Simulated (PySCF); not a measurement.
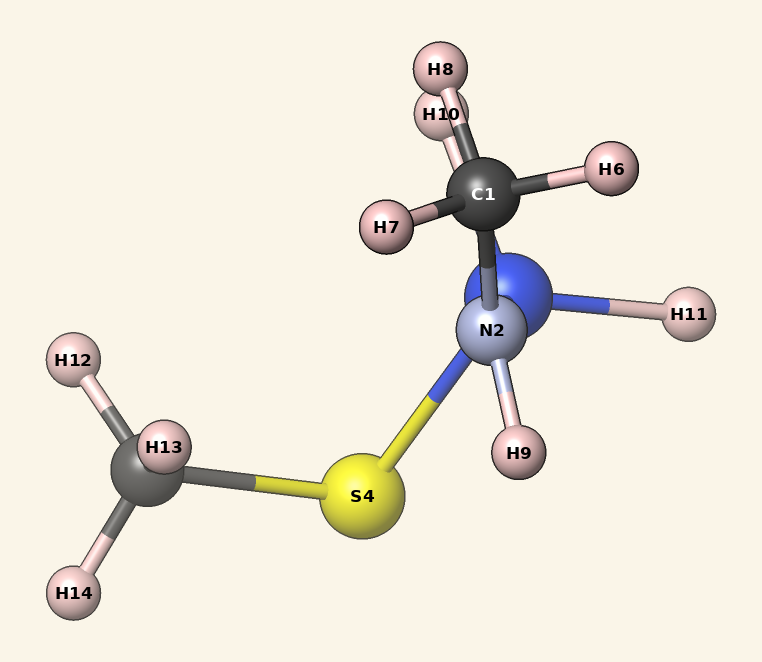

Si3 lies behind N2. The molecule seen nearly along the N2–Si3 bond, N2 in front. Atoms fade into the background with distance from the viewer. Computed geometry: PBE0-D3(BJ)/def2-SVP optimisation. No frequency run is at hand to confirm it as a minimum.

**What is the torsion angle C1–N2–Si3–S4? The sign is positive where the front bond must turn clockwise to cover the back bond.**

−145°, anticlinal.

Timing: the PBE0-D3(BJ)/def2-SVP geometry optimisation behind this (14 atoms in its input) took 2 min of wall time on one thread of Arm Neoverse N1, with a peak memory of 0.52 GiB. The host was shared, so the time is rough.
